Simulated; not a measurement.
Consider B$_{3}$C$_{2}$.

```
CELL_PARAMETERS angstrom
5.74332 0.00000 0.00000
-2.87166 4.97386 0.00000
0.00000 0.00000 11.73728
ATOMIC_POSITIONS crystal
B 0.89727 0.10273 0.11551
B 0.56394 0.43606 0.44884
B 0.23061 0.76939 0.78217
B 0.20545 0.10273 0.11551
B 0.87212 0.43606 0.44884
B 0.53879 0.76939 0.78217
B 0.89727 0.79455 0.11551
B 0.56394 0.12788 0.44884
B 0.23061 0.46121 0.78217
B 0.65010 0.82505 0.02517
B 0.31677 0.15838 0.35850
B 0.98343 0.49172 0.69183
B 0.17495 0.34990 0.02517
B 0.84162 0.68323 0.35850
B 0.50828 0.01657 0.69183
B 0.50844 0.49156 0.28866
B 0.17511 0.82489 0.62199
B 0.84177 0.15823 0.95532
B 0.98312 0.49156 0.28866
B 0.64979 0.82489 0.62199
B 0.31645 0.15823 0.95532
B 0.50844 0.01688 0.28866
B 0.17511 0.35021 0.62199
B 0.84177 0.68355 0.95532
B 0.17495 0.82505 0.02517
B 0.84162 0.15838 0.35850
B 0.50828 0.49172 0.69183
C 0.81620 0.18380 0.23004
C 0.48286 0.51714 0.56338
C 0.14953 0.85047 0.89671
C 0.36761 0.18380 0.23004
C 0.03427 0.51714 0.56338
C 0.70094 0.85047 0.89671
C 0.81620 0.63239 0.23004
C 0.48286 0.96573 0.56338
C 0.14953 0.29906 0.89671
C 0.33333 0.66667 0.17424
C 0.00000 0.00000 0.50757
C 0.66667 0.33333 0.84091
C 0.33333 0.66667 0.06221
C 0.00000 0.00000 0.39555
C 0.66667 0.33333 0.72888
C 0.33333 0.66667 0.28542
C 0.00000 0.00000 0.61876
C 0.66667 0.33333 0.95209
```

Space group R3m; a generated structure, not necessarily the stable one; computed without spin polarisation.

Level of theory: DFT PBE, scalar-relativistic, plane waves, PAW.

Question: What can the converged valence pseudo-density and electron localisation function tell about the bonding?

Answer: B–B (1.77 Å): the density is about 0.8 e/Å³ at the midpoint; the ELF peaks at about 0.85 between the atoms.

Question: Metal or insulator at this level of theory?

Answer: It is gapless in this calculation (a metal or semimetal).

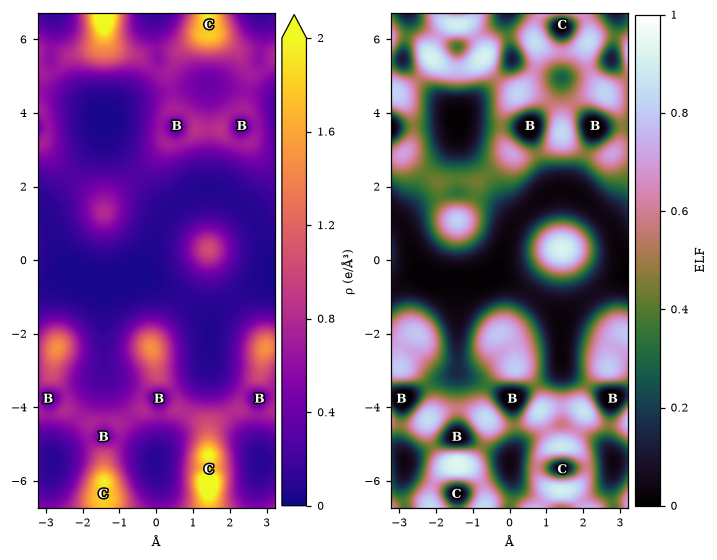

Computed valence pseudo-density and electron localisation function on the (011) plane of the conventional cell, in this order. Atoms just off the plane (B, 0.4 Å away and C, 0.4 Å away) can leave unmarked features too.

Run time: the PBE single point behind this (15 atoms in its input) needed 2.3 min of wall time on one thread of Intel Xeon at 2.5 GHz (Skylake/Cascade Lake), with a peak memory of 0.58 GiB. Launch command: `dft run input.yaml --threads 1 --pin off --max-ram 2560MiB --backend cpu --events-out ev --progress --plain --runs-dir out`. The host was shared, so the time is rough. The program was a development build.
